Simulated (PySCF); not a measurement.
Core-level calculation, with input and output: Ga2H4Cl2

The run: core-level calculation of Ga2H4Cl2. Method and program: delta-SCF UKS SCAN, pcX-2 on the ionised atom, pcseg-1 elsewhere, non-relativistic (PySCF 2.14.0).

It belongs to a series of runs on one base structure; here: no relativity. Figures and captions count atoms from 1; the log counts them from 0 in places.

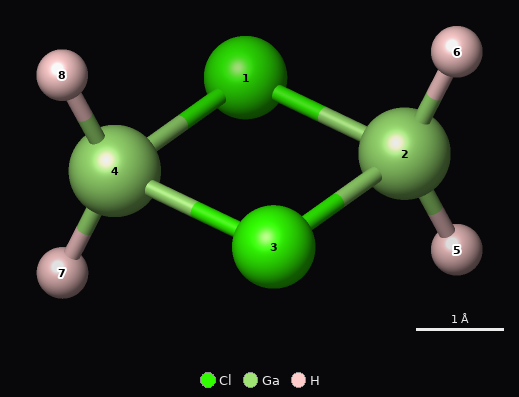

Fig. 1: The input geometry (ball-and-stick view, seen at a tilt; atoms are numbered from 1 in the order of the input). Sticks mark near contacts. Bond lengths as drawn: Cl–Ga 2.37 to 2.38 Å and Ga–H 1.55 Å.

## Input file
```
{"job": {"kind": "xps", "x2c": false}, "charge": 0, "multiplicity": 1}
Cl     0.068593     0.070737    -1.626783
Ga     1.755615     0.140702     0.037898
Cl     0.061198     0.073380     1.704089
Ga    -1.625223     0.001593     0.039644
H      2.424718    -1.261503     0.042487
H      2.305524     1.593965     0.040734
H     -2.175517    -1.451499     0.036843
H     -2.298227     1.401982     0.035312
```

The first line tells a small driver script what to run in PySCF; the rest is the geometry in Å.

Machine: 1 CPU thread, shared host.

Command:
```bash
OMP_NUM_THREADS=1 python <driver script> task.json out
```

## Output
```
ground state, core basis on atom 0 (Cl), 152 functions
  cycle   1  E = -4772.09992081  |g| = 6.03e-01
  cycle   2  E = -4772.08685751  |g| = 4.49e-01
  cycle   3  E = -4772.13245478  |g| = 1.94e-01
  cycle   4  E = -4772.14068648  |g| = 3.54e-02
  cycle   5  E = -4772.14092416  |g| = 9.93e-03
  cycle   6  E = -4772.14094777  |g| = 2.22e-03
  cycle   7  E = -4772.14095546  |g| = 3.97e-04
  E(ground) = -4772.64634909 Eh
hole in Cl 1s of atom 0
  cycle   1  E = -4667.30367074  |g| = 5.43e+00
  cycle   2  E = -4667.83191488  |g| = 2.12e+00
  cycle   3  E = -4668.31156193  |g| = 6.85e-01
  cycle   4  E = -4668.51529127  |g| = 2.30e-01
  cycle   5  E = -4668.54303408  |g| = 9.22e-02
  cycle   6  E = -4668.54837458  |g| = 2.38e-02
  cycle   7  E = -4668.54869378  |g| = 4.39e-03
  cycle   8  E = -4668.54870240  |g| = 1.29e-03
  cycle   9  E = -4668.54870644  |g| = 2.86e-04
  E(ion) = -4669.06513342 Eh   <S^2> = 0.7521   hole on atom = 1.000   binding energy = 2818.588 eV
hole in Cl 2p of atom 0
  cycle   1  E = -4764.06421306  |g| = 1.72e+00
  cycle   2  E = -4764.09040669  |g| = 1.25e+00
  cycle   3  E = -4764.51025931  |g| = 2.06e-01
  cycle   4  E = -4764.52949601  |g| = 1.25e-01
  cycle   5  E = -4764.53954957  |g| = 3.42e-02
  cycle   6  E = -4764.54030293  |g| = 6.43e-03
  cycle   7  E = -4764.54033163  |g| = 2.74e-03
  cycle   8  E = -4764.54033593  |g| = 4.13e-04
  E(ion) = -4765.05658931 Eh   <S^2> = 0.7515   hole on atom = 1.001   binding energy = 206.528 eV
  2p3/2 = 206.007 eV   2p1/2 = 207.633 eV
```

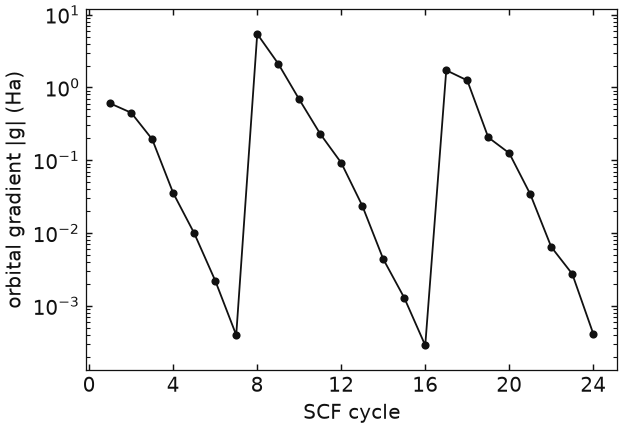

Fig. 2: Convergence of the self-consistent field: orbital gradient |g| against the SCF cycle. All cycles printed in the log are drawn one after another.

## Summary

| quantity | value |
| --- | --- |
| outcome | converged |
| wall time | 6.5 s |
| peak memory | 0.5 GiB |

Hardware used: one thread of Arm Neoverse V2. The machine was shared with other jobs.
